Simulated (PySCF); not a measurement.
**NMR shielding calculation, with input and output: C$_{4}$H$_{3}$FN$_{2}$**

C$_{4}$H$_{3}$FN$_{2}$, computed with GIAO PBE0/pcSseg-1 NMR shielding, non-relativistic, gas phase (PySCF 2.14.0).

The geometry comes from this level: GFN2-xTB. Figures and captions count atoms from 1; the log counts them from 0 in places.

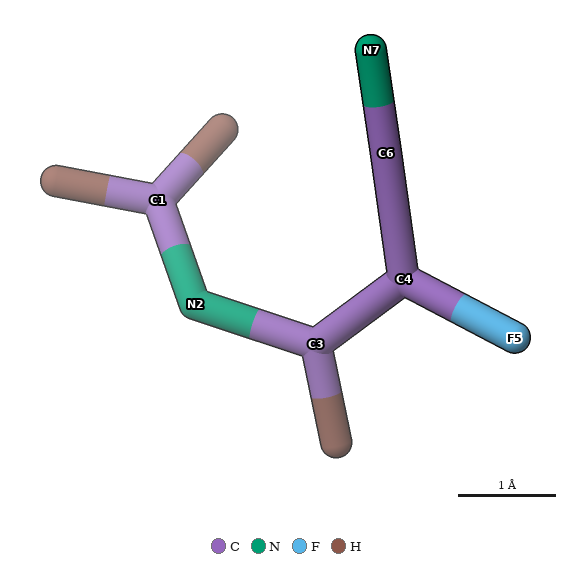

*The structure (stick view, seen at a tilt; atoms are numbered from 1 in the order of the input).*

### Summary

| quantity | value |
| --- | --- |
| outcome | converged |
| total energy | −363.048163 hartree |
| HOMO | −7.27 eV |
| LUMO | −2.15 eV |
| dipole moment | 3.38 D |
| isotropic shielding, C | 27.7 to 69.8 ppm |
| isotropic shielding, N | −115.6 to −69.0 ppm |
| isotropic shielding, F | 340.2 ppm |
| isotropic shielding, H | 23.5 to 24.1 ppm |
| hardware | 1 CPU thread, shared host |
| wall time | 14 s |
| peak memory | 0.63 GiB |

### Input file
```
{"job": {"kind": "nmr", "xc": "PBE0", "basis": "pcSseg-1"}, "charge": 0, "multiplicity": 1}
C      1.684215     0.427098    -0.135915
N      0.948812    -0.332362    -0.810807
C     -0.162916    -0.994668    -0.419699
C     -1.252023    -0.415975     0.129505
F     -2.380823    -1.143598     0.289698
C     -1.327359     0.937244     0.513495
N     -1.359583     2.036055     0.842855
H      1.588137     0.579573     0.939380
H      2.483853     0.943171    -0.646330
H     -0.213429    -2.031882    -0.724710
```

The first line tells a small driver script what to run in PySCF; the rest is the geometry in Å.

Command:
```bash
OMP_NUM_THREADS=1 python <driver script> task.json out
```

### Log
```
coarse grid: 9416 points
cycle   1  E = -362.9318384836  dE =  1.180e+00  |g| = 5.867e-01  |ddm| = 3.067e+00
cycle   2  E = -362.7149164664  dE =  2.169e-01  |g| = 1.185e+00  |ddm| = 1.365e+00
cycle   3  E = -362.9974715852  dE = -2.826e-01  |g| = 1.567e-01  |ddm| = 9.419e-01
cycle   4  E = -363.0013146098  dE = -3.843e-03  |g| = 7.429e-02  |ddm| = 1.480e-01
cycle   5  E = -363.0023173347  dE = -1.003e-03  |g| = 1.668e-02  |ddm| = 5.729e-02
cycle   6  E = -363.0023643710  dE = -4.704e-05  |g| = 8.883e-03  |ddm| = 1.809e-02
cycle   7  E = -363.0023813450  dE = -1.697e-05  |g| = 1.419e-03  |ddm| = 7.404e-03
cycle   8  E = -363.0023817865  dE = -4.415e-07  |g| = 2.385e-04  |ddm| = 1.268e-03
final grid: 94536 points
cycle   9  E = -363.0481553293  dE = -2.756e-05  |g| = 5.941e-03  |ddm| = 2.357e-02
cycle  10  E = -363.0481501395  dE =  5.190e-06  |g| = 8.186e-03  |ddm| = 1.184e-02
cycle  11  E = -363.0481627292  dE = -1.259e-05  |g| = 1.634e-03  |ddm| = 7.220e-03
cycle  12  E = -363.0481632758  dE = -5.466e-07  |g| = 4.826e-04  |ddm| = 1.472e-03
cycle  13  E = -363.0481633240  dE = -4.818e-08  |g| = 1.122e-04  |ddm| = 3.796e-04
cycle  14  E = -363.0481633260  dE = -1.999e-09  |g| = 3.042e-05  |ddm| = 8.806e-05
cycle  15  E = -363.0481633261  dE = -1.356e-10  |g| = 1.692e-05  |ddm| = 3.049e-05
```

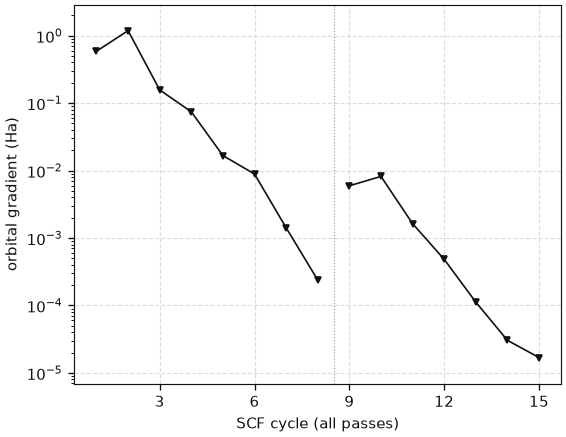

*Convergence of the self-consistent field: orbital gradient against the SCF cycle. The dotted line marks the change from a coarse to the final integration grid.*

The first 8 cycles use a coarse grid, the final grid takes over at cycle 9, and the field converges after 15 cycles in all.

```
converged SCF energy = -363.0481633261

GIAO shielding tensors (ppm)
atom      isotropic    diamagn.    paramagn.     s11        s22        s33       span
  0 C       27.706     256.002    -228.296    -56.922      6.476    133.565    190.488
  1 N     -115.567     329.475    -445.042   -451.306   -124.018    228.623    679.929
  2 C       40.497     253.827    -213.330    -57.108     52.328    126.271    183.379
  3 C       60.467     250.976    -190.509      0.069     85.409     95.923     95.854
  4 F      340.207     470.938    -130.731    302.156    351.826    366.639     64.483
  5 C       69.804     261.905    -192.102    -40.817    -38.741    288.969    329.785
  6 N      -69.049     339.358    -408.407   -248.258   -174.811    215.923    464.182
  7 H       23.862      32.001      -8.139     21.278     23.749     26.558      5.279
  8 H       24.064      29.345      -5.281     23.055     24.023     25.115      2.061
  9 H       23.498      28.872      -5.374     20.726     22.864     26.905      6.178
```

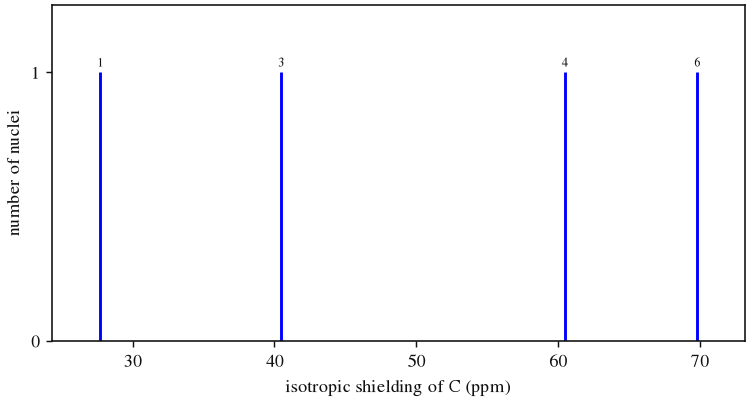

*Isotropic shieldings of the carbon nuclei in this fixed geometry, labelled by atom number; shielding grows to the right, so chemical shift grows to the left.*

The least shielded is C1 (27.7 ppm), the most shielded C6 (69.8 ppm).

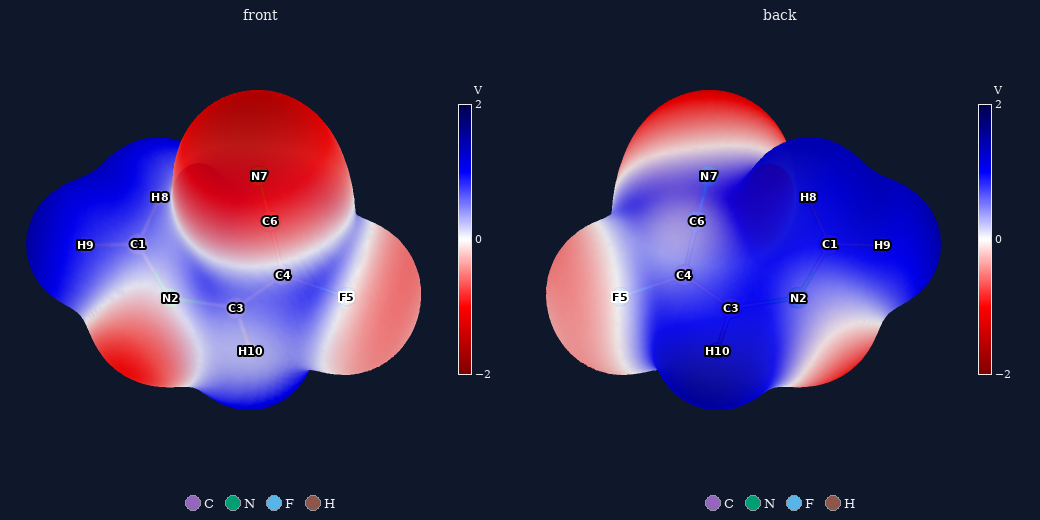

*The electrostatic potential painted on the density surface at 0.002 e/bohr³, seen at a tilt and from behind; the colour scale runs from red (negative) to blue (positive).*

Its dipole moment is 3.38 D.

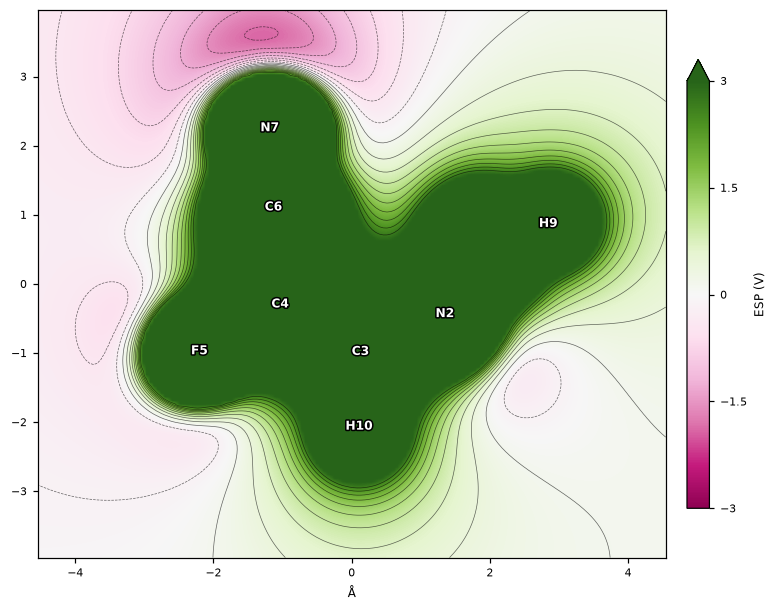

*Molecular electrostatic potential on the plane of atoms C4, C3 and H10.*

The section cuts through N, C, F and H sites.

Hardware: one thread of AMD EPYC 7B13. The machine was shared with other jobs.
